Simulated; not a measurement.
**Geometry relaxation of MgO₂ (part 1 of 2)**

MgO₂ (I4/mcm, 6 atoms in the cell), computed with DFT PBE, scalar-relativistic, plane waves, PAW, no spin polarisation.

The structure was built on a prototype by a generator; it need not be a known phase. Figures and captions count atoms from 1; the log counts them from 0 in places.

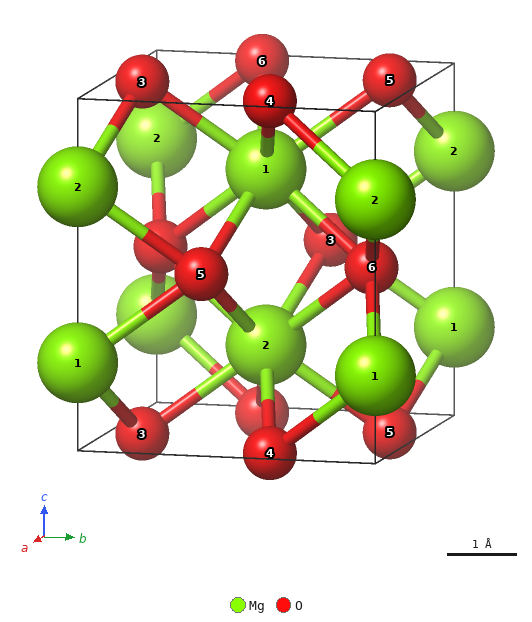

Fig. 1: The starting structure (ball-and-stick view of the cell 2 times as large as that of the calculation, set on its symmetry axes, seen slightly off an axis; atoms are numbered from 1 in the order of the input). Near neighbours in the crystal (not all of them lie inside the picture): Mg has 8 O at 2.21 Å; O has 4 Mg at 2.21 Å and 1 O at 1.46 Å.

### Input
```yaml
crystal:
  lattice:
    - [-2.23583643, 2.23583643, 2.589911]
    - [2.23583643, -2.23583643, 2.589911]
    - [2.23583643, 2.23583643, -2.589911]
  atoms:
    - { symbol: Mg, position: [0.25, 0.25, 0.0] }
    - { symbol: Mg, position: [0.75, 0.75, 0.0] }
    - { symbol: O, position: [0.1151, 0.6151, 0.7302] }
    - { symbol: O, position: [0.6151, 0.8849, 0.5] }
    - { symbol: O, position: [0.8849, 0.3849, 0.2698] }
    - { symbol: O, position: [0.3849, 0.1151, 0.5] }
basis:
  ecutwfc: 420
kpoints:
  mp_grid: { grid: [6, 6, 6] }
hamiltonian:
  xc: pbe
scf:
  occupations: { method: gaussian, width: 0.1 }
output:
  forces: true
  stress: true
  eigenvalues: true
relax:
  adjacent_minimum: "off"
  f_tol: 0.05
  max_steps: 60
  cell: { stress_tol: 1.02, p_target: 102.0 }
```

Run on 2 threads of Intel Xeon @ 2.50GHz (Skylake/Cascade Lake), 189 GiB of memory available, shared host.

Run as:
```bash
dft run input.yaml --threads 2 --pin off --max-ram 5120MiB --backend cpu --events-out ev --progress --plain --runs-dir out
```

### Log
```
Engine: dft, x86_64-unknown-linux-gnu
Pseudopotentials: kind: paw
Pseudopotential: Mg, paw, valence charge 10, recommended cutoff 420 eV (normal), Mg.paw
Pseudopotential: O, paw, valence charge 6, recommended cutoff 420 eV (normal), O.paw
Functional definition: PBE
  parameter kappa = 0.804
  parameter beta = 0.06672455060314922
  exchange = pbe_x(kappa = kappa, mu = beta*pi^2/3)
  correlation = pbe_c(beta = beta)
Crystal: 6 atoms, lattice volume = 51.787 Å³
Basis set: ecut = 420 eV, 1041 PW (Γ), exchange–correlation on 60×60×60 points (8 copies of the dense FFT grid, shifted against one another)
Bands: 28, of which v1, the nominal top of the filled ones, is band 22 counted from 1 (21 counted from 0)
Symmetry: 16 space group operations
Space group: I4/mcm (ITA 140), of the structure as read, at distance tolerance 3.7e-5 Å
k-points: 30 of 216
Non-local potential: Mg, projectors of the file, l = 0: 3, l = 1: 2, l = 2: 1
Non-local potential: O, projectors of the file, l = 0: 2, l = 1: 2, l = 2: 1
PAW form: soft (Blöchl's): semilocal exchange-correlation on the pseudo side does not see the compensation charge
PAW one-centre angular grid: Mg, 110 points (default); XC on 64 Gauss nodes
PAW one-centre angular grid: O, 110 points (default); XC on 64 Gauss nodes
Initial density: superposition of atomic densities (neutral atoms: chi_scale 0, normalization atom), corrected by the library's trained network
Initial wavefunctions: pseudopotential atomic-orbital guess
Functional: x = pbe(κ = 0.804, μ = 0.2195149727645171), c = pbe(β = 0.06672455060314922)
SCF iter   1: F=—  HF=-6115.974345 eV  |F-HF|=—  |Δ(HF+E_count)|=         —  Δρ=6.48e-3  dr2=1.38e-2  ethr=1.77e-3  ⟨swp⟩=5.4  Hψ=3680  notcnv=0
preconditioner: auto → none  [insulator: Δε(μ)=3.292 eV  Ē_g=15.910 eV  σ=0.100 eV  W_gap=1.00  n_scr=14 (ndim 8)  ℏωp=27.3 eV  f_vac=0.000  D(μ)=0.00/eV (n_scr^D=0)  ε∞_Penn≈3.9]
SCF iter   2: F=—  HF=-6115.972788 eV  |F-HF|=—  |Δ(HF+E_count)|=   1.56e-3  Δρ=2.62e-3  dr2=1.03e-3  ethr=3.13e-5  ⟨swp⟩=2.2  Hψ=1297  notcnv=0
SCF iter   3: F=—  HF=-6115.973522 eV  |F-HF|=—  |Δ(HF+E_count)|=   7.34e-4  Δρ=8.01e-4  dr2=7.70e-5  ethr=2.35e-6  ⟨swp⟩=2.4  Hψ=1147  notcnv=0
SCF iter   4: F=—  HF=-6115.973704 eV  |F-HF|=—  |Δ(HF+E_count)|=   1.82e-4  Δρ=3.99e-5  dr2=2.87e-7  ethr=1.75e-7  ⟨swp⟩=2.0  Hψ=1193  notcnv=0
iter 5 did not close the SCF: its close was put off for the readings that it lacked (scf_convergence_deferred on its scf_iter line)
SCF iter   5: F=-6115.973705 eV  HF=-6115.973705 eV  |F-HF|=4.04e-10  |Δ(HF+E_count)|=   6.81e-7  Δρ=3.92e-6  dr2=2.78e-9  ethr=6.53e-10  ⟨swp⟩=2.0  Hψ=1453  notcnv=0
SCF iter   6: F=-6115.973705 eV  HF=-6115.973705 eV  |F-HF|=1.42e-10  |Δ(HF+E_count)|=   1.16e-9  Δρ=6.61e-7  dr2=8.72e-11  ethr=6.33e-12  ⟨swp⟩=4.6  Hψ=2989  notcnv=0
SCF 1 converged in 6 iterations: F = -6115.973705 eV  dr2 = 8.72e-11
  greatest PAW one-centre occupation: 1.000 electrons in one spin orbital (limit 2), on the Mg atom at site 1 (counted from 0), in its partial waves of l = 0
relax step   1: F+E_penalty+E_count = -6115.97370487 eV  Δ(F+E_penalty+E_count) = +0.000e0 eV  max|allowed force component| = 6.709e-1 eV/Å  Δτ_max = 0.0000 Å  P = +5.414 GPa  Ω = 51.787 Å³  (6 SCF iters, dr2 threshold 1.00e-7 eV, accepted)
Crystal: 6 atoms, lattice volume = 45.219 Å³
Basis set: ecut = 420 eV, 881 PW (Γ), exchange–correlation on 60×60×60 points (8 copies of the dense FFT grid, shifted against one another)
Initial density: handed on by an earlier stage of this run
Initial wavefunctions: those handed on with the density
iter 1 solved again at ethr=4.03e-4 eV; its pass at ethr=3.10e-3 eV (dr2=1.77e-1 eV) is discarded
SCF iter   1: F=—  HF=-6115.452359 eV  |F-HF|=—  |Δ(HF+E_count)|=         —  Δρ=2.65e-2  dr2=1.76e-1  ethr=4.03e-4  ⟨swp⟩=1.0  Hψ=4108  notcnv=0
preconditioner: auto → none  [insulator: Δε(μ)=3.778 eV  Ē_g=17.322 eV  σ=0.100 eV  W_gap=1.00  n_scr=14 (ndim 8)  ℏωp=29.2 eV  f_vac=0.000  D(μ)=0.00/eV (n_scr^D=0)  ε∞_Penn≈3.8]
SCF iter   2: F=—  HF=-6115.382111 eV  |F-HF|=—  |Δ(HF+E_count)|=   7.02e-2  Δρ=9.18e-3  dr2=1.45e-2  ethr=4.01e-4  ⟨swp⟩=2.1  Hψ=1322  notcnv=0
SCF iter   3: F=—  HF=-6115.379793 eV  |F-HF|=—  |Δ(HF+E_count)|=   2.32e-3  Δρ=2.40e-3  dr2=7.39e-4  ethr=3.30e-5  ⟨swp⟩=2.8  Hψ=1324  notcnv=0
SCF iter   4: F=—  HF=-6115.380025 eV  |F-HF|=—  |Δ(HF+E_count)|=   2.32e-4  Δρ=2.40e-4  dr2=1.73e-5  ethr=1.68e-6  ⟨swp⟩=2.4  Hψ=1260  notcnv=0
SCF iter   5: F=—  HF=-6115.380061 eV  |F-HF|=—  |Δ(HF+E_count)|=   3.58e-5  Δρ=5.80e-5  dr2=6.07e-7  ethr=3.94e-8  ⟨swp⟩=2.0  Hψ=1207  notcnv=0
SCF iter   6: F=-6115.380061 eV  HF=-6115.380061 eV  |F-HF|=2.40e-9  |Δ(HF+E_count)|=   4.61e-7  Δρ=4.86e-6  dr2=6.43e-9  ethr=1.36e-9  ⟨swp⟩=5.8  Hψ=3429  notcnv=0
SCF 2 converged in 6 iterations: F = -6115.380061 eV  dr2 = 6.43e-9
relax step   2: F+E_penalty+E_count = -6115.38006106 eV  Δ(F+E_penalty+E_count) = +5.936e-1 eV  max|allowed force component| = 5.946e-1 eV/Å  Δτ_max = 0.0234 Å  P = +35.101 GPa  Ω = 45.219 Å³  energy of the carried Pulay correction = +4.299e-2 eV  (6 SCF iters, dr2 threshold 6.00e-7 eV, accepted)
Crystal: 6 atoms, lattice volume = 39.022 Å³
Basis set: ecut = 420 eV, 757 PW (Γ), exchange–correlation on 60×60×60 points (8 copies of the dense FFT grid, shifted against one another)
iter 1 solved again at ethr=4.79e-4 eV; its pass at ethr=3.10e-3 eV (dr2=2.11e-1 eV) is discarded
SCF iter   1: F=—  HF=-6113.314446 eV  |F-HF|=—  |Δ(HF+E_count)|=         —  Δρ=3.26e-2  dr2=2.09e-1  ethr=4.79e-4  ⟨swp⟩=1.0  Hψ=4142  notcnv=0
preconditioner: auto → none  [insulator: Δε(μ)=4.084 eV  Ē_g=18.993 eV  σ=0.100 eV  W_gap=1.00  n_scr=14 (ndim 8)  ℏωp=31.5 eV  f_vac=0.000  D(μ)=0.00/eV (n_scr^D=0)  ε∞_Penn≈3.7]
SCF iter   2: F=—  HF=-6113.228641 eV  |F-HF|=—  |Δ(HF+E_count)|=   8.58e-2  Δρ=1.10e-2  dr2=1.73e-2  ethr=4.75e-4  ⟨swp⟩=2.1  Hψ=1324  notcnv=0
SCF iter   3: F=—  HF=-6113.225429 eV  |F-HF|=—  |Δ(HF+E_count)|=   3.21e-3  Δρ=2.66e-3  dr2=7.49e-4  ethr=3.92e-5  ⟨swp⟩=2.7  Hψ=1283  notcnv=0
SCF iter   4: F=—  HF=-6113.225683 eV  |F-HF|=—  |Δ(HF+E_count)|=   2.54e-4  Δρ=2.74e-4  dr2=1.68e-5  ethr=1.70e-6  ⟨swp⟩=2.6  Hψ=1467  notcnv=0
SCF iter   5: F=—  HF=-6113.225689 eV  |F-HF|=—  |Δ(HF+E_count)|=   6.27e-6  Δρ=7.23e-5  dr2=7.05e-7  ethr=3.82e-8  ⟨swp⟩=2.0  Hψ=1440  notcnv=0
SCF iter   6: F=-6113.225690 eV  HF=-6113.225690 eV  |F-HF|=2.78e-8  |Δ(HF+E_count)|=   6.12e-7  Δρ=1.19e-5  dr2=1.90e-8  ethr=1.36e-9  ⟨swp⟩=5.9  Hψ=3582  notcnv=0
SCF 3 converged in 6 iterations: F = -6113.225690 eV  dr2 = 1.90e-8
  greatest PAW one-centre occupation: 1.000 electrons in one spin orbital (limit 2), on the Mg atom at site 1 (counted from 0), in its partial waves of l = 1
relax step   3: F+E_penalty+E_count = -6113.22568991 eV  Δ(F+E_penalty+E_count) = +2.154e0 eV  max|allowed force component| = 2.288e-1 eV/Å  Δτ_max = 0.0264 Å  P = +88.200 GPa  Ω = 39.022 Å³  energy of the carried Pulay correction = +8.928e-2 eV  (6 SCF iters, dr2 threshold 6.00e-7 eV, accepted)
Crystal: 6 atoms, lattice volume = 37.631 Å³
Basis set: ecut = 420 eV, 739 PW (Γ), exchange–correlation on 60×60×60 points (8 copies of the dense FFT grid, shifted against one another)
iter 1 solved again at ethr=3.16e-5 eV; its pass at ethr=3.10e-3 eV (dr2=1.39e-2 eV) is discarded
SCF iter   1: F=—  HF=-6112.409098 eV  |F-HF|=—  |Δ(HF+E_count)|=         —  Δρ=8.78e-3  dr2=1.38e-2  ethr=3.16e-5  ⟨swp⟩=1.0  Hψ=4065  notcnv=0
preconditioner: auto → none  [insulator: Δε(μ)=3.959 eV  Ē_g=19.414 eV  σ=0.100 eV  W_gap=1.00  n_scr=14 (ndim 8)  ℏωp=32.0 eV  f_vac=0.000  D(μ)=0.00/eV (n_scr^D=0)  ε∞_Penn≈3.7]
SCF iter   2: F=—  HF=-6112.403635 eV  |F-HF|=—  |Δ(HF+E_count)|=   5.46e-3  Δρ=2.98e-3  dr2=1.16e-3  ethr=3.14e-5  ⟨swp⟩=2.6  Hψ=1306  notcnv=0
SCF iter   3: F=—  HF=-6112.403467 eV  |F-HF|=—  |Δ(HF+E_count)|=   1.67e-4  Δρ=7.10e-4  dr2=4.86e-5  ethr=2.63e-6  ⟨swp⟩=2.6  Hψ=1385  notcnv=0
SCF iter   4: F=—  HF=-6112.403485 eV  |F-HF|=—  |Δ(HF+E_count)|=   1.76e-5  Δρ=5.33e-5  dr2=7.93e-7  ethr=1.11e-7  ⟨swp⟩=2.2  Hψ=1248  notcnv=0
iter 5 did not close the SCF: its close was put off for the readings that it lacked (scf_convergence_deferred on its scf_iter line)
SCF iter   5: F=-6112.403485 eV  HF=-6112.403485 eV  |F-HF|=2.60e-8  |Δ(HF+E_count)|=   8.89e-8  Δρ=1.54e-5  dr2=2.71e-8  ethr=1.80e-9  ⟨swp⟩=2.0  Hψ=1231  notcnv=0
SCF iter   6: F=-6112.403485 eV  HF=-6112.403485 eV  |F-HF|=1.68e-10  |Δ(HF+E_count)|=   2.90e-8  Δρ=1.29e-6  dr2=3.37e-10  ethr=6.16e-11  ⟨swp⟩=2.1  Hψ=2798  notcnv=0
the search or the solves at the SCF's close seem to have found levels that the self-consistency loop had missed (the run counts 2). By its estimate they hold under 1e-12 electrons; where the run keeps them, the occupations were computed again with them
SCF 4 converged in 6 iterations: F = -6112.403485 eV  dr2 = 3.37e-10
relax step   4: F+E_penalty+E_count = -6112.40348521 eV  Δ(F+E_penalty+E_count) = +8.222e-1 eV  max|allowed force component| = 1.134e-2 eV/Å  Δτ_max = 0.0073 Å  P = +105.503 GPa  Ω = 37.631 Å³  energy of the carried Pulay correction = +1.006e-1 eV  (6 SCF iters, dr2 threshold 6.00e-7 eV, accepted)
Crystal: 6 atoms, lattice volume = 37.885 Å³
iter 1 solved again at ethr=1.43e-6 eV; its pass at ethr=3.10e-3 eV (dr2=6.31e-4 eV) is discarded
SCF iter   1: F=—  HF=-6112.565737 eV  |F-HF|=—  |Δ(HF+E_count)|=         —  Δρ=1.69e-3  dr2=5.89e-4  ethr=1.43e-6  ⟨swp⟩=2.0  Hψ=3858  notcnv=0
preconditioner: auto → none  [insulator: Δε(μ)=3.887 eV  Ē_g=19.337 eV  σ=0.100 eV  W_gap=1.00  n_scr=14 (ndim 8)  ℏωp=31.9 eV  f_vac=0.000  D(μ)=0.00/eV (n_scr^D=0)  ε∞_Penn≈3.7]
SCF iter   2: F=—  HF=-6112.565505 eV  |F-HF|=—  |Δ(HF+E_count)|=   2.33e-4  Δρ=5.17e-4  dr2=4.45e-5  ethr=1.34e-6  ⟨swp⟩=2.1  Hψ=1179  notcnv=0
SCF iter   3: F=—  HF=-6112.565498 eV  |F-HF|=—  |Δ(HF+E_count)|=   6.25e-6  Δρ=1.28e-4  dr2=1.75e-6  ethr=1.01e-7  ⟨swp⟩=2.0  Hψ=1235  notcnv=0
iter 4 did not close the SCF: its close was put off for the readings that it lacked (scf_convergence_deferred on its scf_iter line)
SCF iter   4: F=-6112.565499 eV  HF=-6112.565499 eV  |F-HF|=1.38e-8  |Δ(HF+E_count)|=   6.95e-7  Δρ=1.07e-5  dr2=3.10e-8  ethr=3.98e-9  ⟨swp⟩=2.6  Hψ=1388  notcnv=0
iter 5 did not close the SCF: its close was put off for the readings that it lacked (scf_convergence_deferred on its scf_iter line)
SCF iter   5: F=-6112.565499 eV  HF=-6112.565499 eV  |F-HF|=7.95e-10  |Δ(HF+E_count)|=   2.91e-9  Δρ=2.86e-6  dr2=1.01e-9  ethr=7.04e-11  ⟨swp⟩=2.1  Hψ=1478  notcnv=0
SCF iter   6: F=-6112.565499 eV  HF=-6112.565499 eV  |F-HF|=1.64e-11  |Δ(HF+E_count)|=  9.30e-10  Δρ=4.03e-7  dr2=3.18e-11  ethr=2.30e-12  ⟨swp⟩=1.0  Hψ=2416  notcnv=0
the search or the solves at the SCF's close seem to have found levels that the self-consistency loop had missed (the run counts 1). By its estimate they hold under 1e-12 electrons; where the run keeps them, the occupations were computed again with them
SCF 5 converged in 6 iterations: F = -6112.565499 eV  dr2 = 3.18e-11
relax step   5: F+E_penalty+E_count = -6112.56549898 eV  Δ(F+E_penalty+E_count) = -1.620e-1 eV  max|allowed force component| = 1.767e-2 eV/Å  Δτ_max = 0.0009 Å  P = +101.975 GPa  Ω = 37.885 Å³  energy of the carried Pulay correction = +9.847e-2 eV  (6 SCF iters, dr2 threshold 6.00e-7 eV, accepted)
Basis set: ecut = 420 eV, 739 PW (Γ), exchange–correlation on 50×50×50 points (8 copies of the dense FFT grid, shifted against one another)
Initial wavefunctions: pseudopotential atomic-orbital guess (no wavefunctions were taken with the density)
iter 1 solved again at ethr=2.05e-7 eV; its pass at ethr=3.10e-3 eV (dr2=9.02e-5 eV) is discarded
SCF iter   1: F=—  HF=-6112.541519 eV  |F-HF|=—  |Δ(HF+E_count)|=         —  Δρ=1.26e-3  dr2=7.53e-5  ethr=2.05e-7  ⟨swp⟩=2.8  Hψ=5553  notcnv=0
preconditioner: auto → none  [insulator: Δε(μ)=3.897 eV  Ē_g=19.338 eV  σ=0.100 eV  W_gap=1.00  n_scr=14 (ndim 8)  ℏωp=31.9 eV  f_vac=0.000  D(μ)=0.00/eV (n_scr^D=0)  ε∞_Penn≈3.7]
SCF iter   2: F=—  HF=-6112.541646 eV  |F-HF|=—  |Δ(HF+E_count)|=   1.27e-4  Δρ=5.98e-4  dr2=1.52e-5  ethr=1.71e-7  ⟨swp⟩=2.0  Hψ=1147  notcnv=0
SCF iter   3: F=—  HF=-6112.541689 eV  |F-HF|=—  |Δ(HF+E_count)|=   4.29e-5  Δρ=8.48e-5  dr2=3.93e-7  ethr=3.46e-8  ⟨swp⟩=2.0  Hψ=1246  notcnv=0
iter 4 did not close the SCF: its close was put off for the readings that it lacked (scf_convergence_deferred on its scf_iter line)
SCF iter   4: F=-6112.541690 eV  HF=-6112.541690 eV  |F-HF|=1.25e-8  |Δ(HF+E_count)|=   9.81e-7  Δρ=8.81e-6  dr2=7.05e-9  ethr=8.93e-10  ⟨swp⟩=2.0  Hψ=1260  notcnv=0
iter 5 did not close the SCF: its close was put off for the readings that it lacked (scf_convergence_deferred on its scf_iter line)
SCF iter   5: F=-6112.541690 eV  HF=-6112.541690 eV  |F-HF|=1.35e-10  |Δ(HF+E_count)|=   1.30e-8  Δρ=1.16e-6  dr2=2.57e-10  ethr=1.60e-11  ⟨swp⟩=2.1  Hψ=1285  notcnv=0
SCF iter   6: F=-6112.541690 eV  HF=-6112.541690 eV  |F-HF|=9.09e-13  |Δ(HF+E_count)|=  4.73e-11  Δρ=1.06e-7  dr2=1.38e-12  ethr=1.00e-12  ⟨swp⟩=1.4  Hψ=2434  notcnv=0
SCF 6 converged in 6 iterations: F = -6112.541690 eV  dr2 = 1.38e-12
relax step   6: F+E_penalty+E_count = -6112.54168969 eV  Δ(F+E_penalty+E_count) = +2.381e-2 eV  max|allowed force component| = 2.055e-2 eV/Å  Δτ_max = 0.0000 Å  P = +100.771 GPa  Ω = 37.885 Å³  stress off target by 1.47e0 GPa  SCF on the basis re-selected at this cell (its energy is not comparable with the rows above)  (6 SCF iters)
basis re-selected at this cell: Δ(F+E_penalty+E_count) = +2.381e-2 eV, ΔP = -1.204 GPa vs the last step (what re-selecting the basis moved, of the pressure what is left beyond the Pulay correction that the steps carried, after the strain that the cell walked since its last selection, with what the two solves' SCF thresholds leave and, on support functions, any second-order correction that the steps lacked; it is no measure of the basis error at this ecutwfc). The dense FFT grid was sized anew with the basis: this SCF ran on 25×25×25 points, the steps before it on 30×30×30, so part of this shift can come from that change (see relax.cell in the input reference). This SCF's stress stands 1.47e0 GPa from its target on what of the cell is left free (relax.cell.stress_tol is 1.02e0 GPa) and its largest allowed force component is 2.06e-2 eV/Å (relax.f_tol is 5.00e-2 eV/Å): not within both, so this SCF does not close the relaxation
Crystal: 6 atoms, lattice volume = 37.790 Å³
iter 1 solved again at ethr=1.46e-7 eV; its pass at ethr=3.10e-3 eV (dr2=6.42e-5 eV) is discarded
```

Timing: the PBE cell relaxation behind this (6 atoms in its input) took 52 s of wall time on 2 threads of Intel Xeon at 2.5 GHz (Skylake/Cascade Lake). The machine was shared, and the program was a development build.
